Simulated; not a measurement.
# C8H25NSi3 (SiHMe2(N(SiMe3)2)) (charge +1, doublet): what the fields show

Input file:

```
crystal:
  periodic: [false, false, false]
  atoms:
    - {symbol: Si, position_ang: [0.547127, 1.745448, 0.816727]}
    - {symbol: H, position_ang: [0.145689, 1.712162, 2.246922]}
    - {symbol: C, position_ang: [2.414151, 1.768512, 0.659511]}
    - {symbol: H, position_ang: [2.769722, 2.720063, 1.090413]}
    - {symbol: H, position_ang: [2.750906, 1.719721, -0.386385]}
    - {symbol: H, position_ang: [2.877512, 0.945252, 1.223228]}
    - {symbol: C, position_ang: [-0.328089, 3.157298, -0.033377]}
    - {symbol: H, position_ang: [0.144408, 3.465799, -0.975286]}
    - {symbol: H, position_ang: [-0.286894, 4.012595, 0.662650]}
    - {symbol: H, position_ang: [-1.391954, 2.941047, -0.217641]}
    - {symbol: N, position_ang: [0.027496, 0.120652, 0.153267]}
    - {symbol: Si, position_ang: [-0.491551, -1.117220, 1.411607]}
    - {symbol: C, position_ang: [-0.634892, -2.850419, 0.738894]}
    - {symbol: C, position_ang: [0.785125, -1.119516, 2.780604]}
    - {symbol: C, position_ang: [-2.165887, -0.456092, 1.957487]}
    - {symbol: Si, position_ang: [-0.028775, -0.228074, -1.646793]}
    - {symbol: C, position_ang: [0.483686, 1.250573, -2.661788]}
    - {symbol: C, position_ang: [-1.822653, -0.641416, -2.012560]}
    - {symbol: C, position_ang: [1.167281, -1.638471, -1.951281]}
    - {symbol: H, position_ang: [0.351484, -3.302766, 0.554662]}
    - {symbol: H, position_ang: [-1.249977, -2.963808, -0.164430]}
    - {symbol: H, position_ang: [-1.115535, -3.451345, 1.530562]}
    - {symbol: H, position_ang: [1.777788, -1.404820, 2.397895]}
    - {symbol: H, position_ang: [0.477904, -1.898812, 3.499414]}
    - {symbol: H, position_ang: [0.872592, -0.174177, 3.332671]}
    - {symbol: H, position_ang: [-2.890970, -0.456575, 1.129583]}
    - {symbol: H, position_ang: [-2.540259, -1.137532, 2.741038]}
    - {symbol: H, position_ang: [-2.106481, 0.555880, 2.383795]}
    - {symbol: H, position_ang: [-0.269976, 2.051158, -2.668163]}
    - {symbol: H, position_ang: [0.584346, 0.898065, -3.703003]}
    - {symbol: H, position_ang: [1.457034, 1.681358, -2.381680]}
    - {symbol: H, position_ang: [-2.471716, 0.223334, -1.803153]}
    - {symbol: H, position_ang: [-1.893581, -0.857577, -3.092540]}
    - {symbol: H, position_ang: [-2.209826, -1.513166, -1.467907]}
    - {symbol: H, position_ang: [1.241767, -1.762750, -3.045280]}
    - {symbol: H, position_ang: [0.848430, -2.597191, -1.523143]}
    - {symbol: H, position_ang: [2.174549, -1.397178, -1.576506]}
basis:
  gaussian: {orbitals: def2-TZVP, fitting: {mean_field: def2-universal-jkfit}, initial_orbitals: start.molden}
total_charge: 1
magnetization: {spin_polarized: true, initial_magnetization: 1}
hamiltonian: {xc: pbe0, dispersion: d4}
scf: {omitted_lower_state_checks: [starts]}
output: {orbitals: {seedname: orbitals}}
```

Launched as:

```sh
dft run in.yaml --threads 2 --pin off --events-out ev --progress --plain --max-ram 31744MiB --backend cuda --devices 0, --max-vram 18GiB
```

Geometry: r2SCAN-D4/def2-SVP.

Theory: UKS PBE0-D4/def2-TZVP.

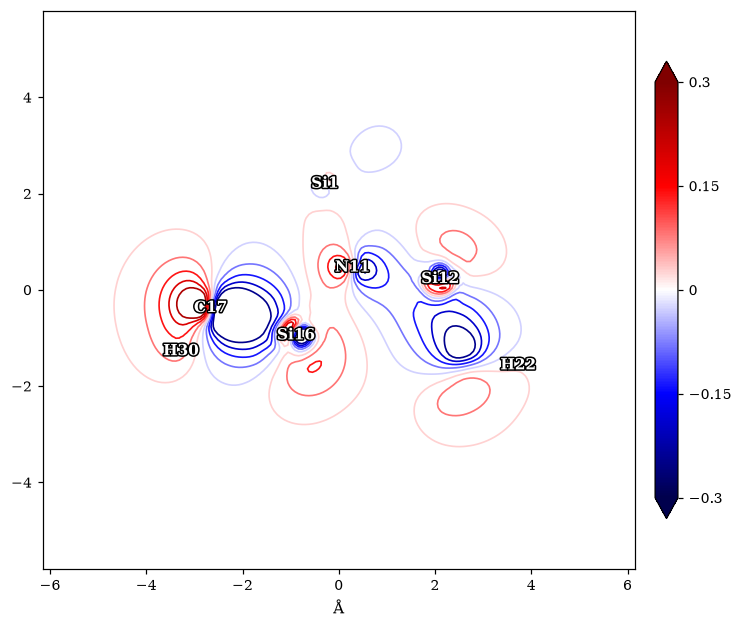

Figure 1. The HOMO (β) on the plane of atoms Si1, N11 and Si16 (values in Å⁻³ᐟ²; the overall sign is arbitrary).

Describe this orbital and give its energy.

Answer. It lies mainly on C17 (about 15 %), C19 (about 15 %), C15 (about 15 %), Si16 (about 15 %), Si12 (about 10 %) and C13 (about 10 %). Its energy is −12.32 eV.

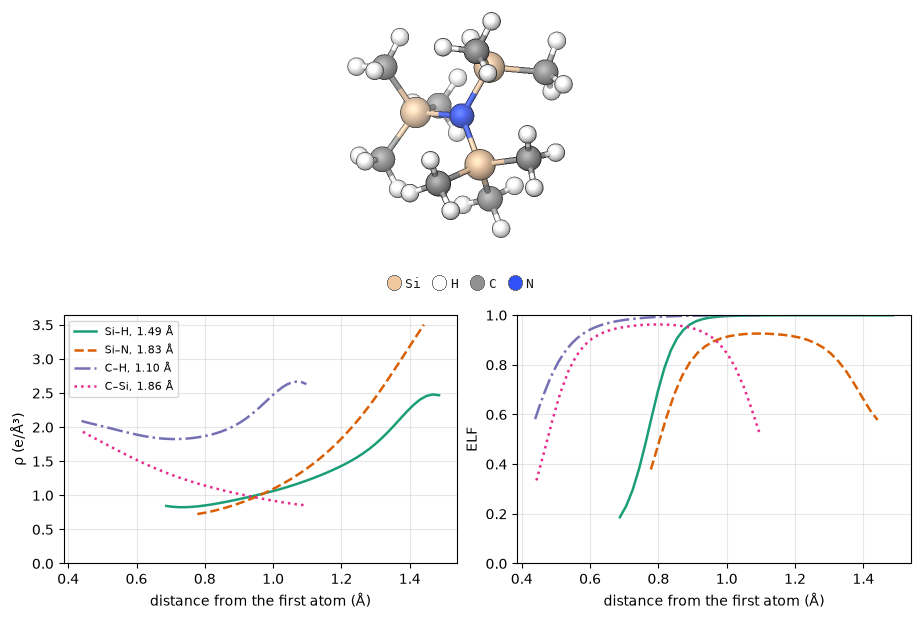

Figure 2. Electron density and electron localisation function along straight lines between neighbouring atoms. The curves leave out the atomic cores. The structure is drawn too.

What can be read from the curves?

Answer. Si–H (1.49 Å): ρ is about 0.83 e/Å³ halfway; the ELF climbs to about 1 towards the hydrogen, as it does in any bond to H.
Si–N (1.83 Å): the density is about 0.91 e/Å³ at the midpoint; the ELF peaks at about 0.95 between the atoms (a polar covalent bond).
C–H (1.10 Å): ρ is about 2 e/Å³ halfway; the ELF climbs to about 1 towards the hydrogen; an ordinary covalent bond to hydrogen.
C–Si (1.86 Å): ρ is about 0.99 e/Å³ halfway; the ELF peaks at about 0.95 between the atoms, as expected for localised, covalent bonding.

The PBE0-D4/def2-TZVP single point behind this (37 atoms in its input) took 3.3 s of wall time on one NVIDIA H100 GPU, with 2 threads of AMD EPYC 7R13. The host and GPU were shared with other jobs. The program was a development build.
